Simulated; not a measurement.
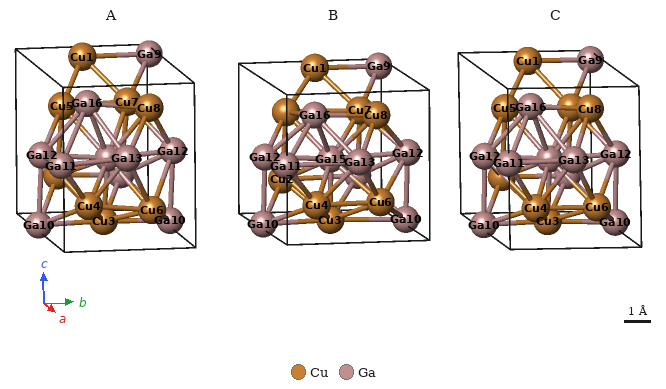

3 geometries from one relaxation of crystalline GaCu (a generated structure, set up in P1) (coarse preliminary run), in shuffled order. Style: ball-and-stick. Shown: the cell of the calculation, slightly off an axis.

Case: elements placed on the bcc lattice with unlike neighbours, relaxed further on a centred mesh.

The calculation used an electronic-structure code, DFT PBE, scalar-relativistic, plane waves, PAW. (plane-wave cutoff 420 eV; k-point mesh 3 × 4 × 4; occupations gaussian; smearing width 0.1 eV; no spin polarisation; cell and atoms relaxed; force threshold 0.04 eV/Å; at most 25 steps)

> Order the frames from highest to lowest energy.

B, C, A. They are steps 0, 3, 9, at +0.598 eV per cell of the calculation, +0.112 eV per cell of the calculation relative to the last. A Ga atom moves most relative to the cell: 0.28 Å roughly along [−2 −2 −1]. By element the largest moves are Ga 0.28 Å, Cu 0.24 Å. Cell: a 6.395 → 6.339 Å (−0.9 %), b 5.930 → 5.466 Å (−7.8 %), c 6.075 → 6.613 Å (+8.9 %), α 91.8° → 91.3°, β 90.3° → 95.6°. Volume −1.0 %. Near-neighbour distances that change, for instance: Cu–Ga 3.212 → 2.663 Å, Ga–Ga 2.778 → 3.232 Å, Ga–Ga 3.146 → 2.723 Å, Cu–Ga 3.335 → 2.917 Å. The space group stays P1 (No. 1). The energy falls by 0.598 eV per cell of the calculation in 8 accepted moves (9 points after the start). Largest force component: 0.28 eV/Å at the start, 0.016 eV/Å at the end. Pressure: 0.31 GPa at the start and 0.08 GPa at the end. At 1 point the geometry stayed and the basis and grid were re-selected for the new cell (energy shift of 8.9 meV per cell of the calculation at most each time).

Timing: the PBE cell relaxation behind this (16 atoms in its input) needed 10 min of wall time on 4 threads of Intel Xeon at 2.5 GHz (Skylake/Cascade Lake), with a peak memory of 1.5 GiB. Command: `dft run input.yaml --threads 4 --pin off --max-ram 9216MiB --backend cpu --events-out ev --progress --plain --runs-dir out`. The host was shared, so the time is rough. The program was a development build.
